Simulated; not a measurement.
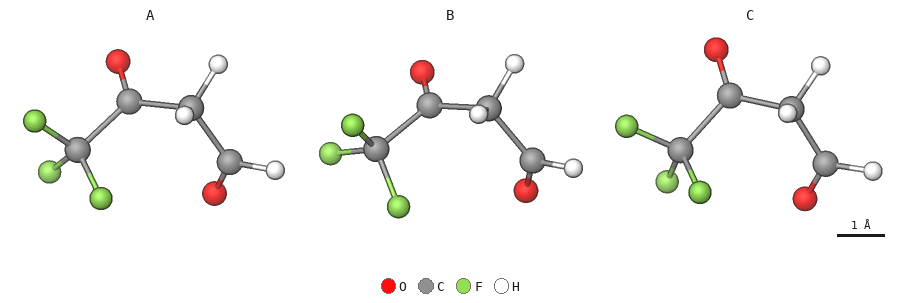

3 geometries from one relaxation of C$_{4}$H$_{3}$F$_{3}$O$_{2}$ (coarse preliminary run), in shuffled order. The picture is a ball-and-stick view, seen face on.

The start comes from a force field.

The calculation used RKS PBE-D4/def2-SVP. (force threshold 0.03 eV/Å; at most 200 steps)

Question: Put them in the order of the run, from the start to the converged end.

Answer: C, A, B. They are steps 0, 16, 32, at +0.315 eV, +0.018 eV relative to the last. The atom that moves furthest after the best rigid fit is an F atom (1.02 Å). Largest moves by element: F 1.02 Å, O 0.78 Å, H 0.41 Å, C 0.32 Å. Some distances before and after: C–C 1.459 → 1.516 Å, C–C 1.479 → 1.530 Å, C–O 1.171 → 1.209 Å, C–C 1.591 → 1.557 Å. Among the angles between lasting bonds that change: C–C–C 118.0° → 112.5°, C–C–H 108.8° → 112.1°, F–C–F 104.4° → 107.5°. Among other motions, groups turn about C–C by about 60°, C–C by about 25°. The energy falls by 0.315 eV in 25 accepted moves (32 points after the start). Largest force component: 3.7 eV/Å at the start, 0.022 eV/Å at the end. The line search rejected the trial steps at points 2, 9, 15, 18, 19, 22, 26 of the run, counted from 0.

Time and hardware: the run behind this (12 atoms in its input) took 83 s (wall time) on 2 threads of AMD EPYC 7R13. Command: `dft run in.yaml --threads 2 --pin off --events-out ev --progress --plain --max-ram 32768MiB --backend cpu`. The host was shared with other jobs. The program was a development build.
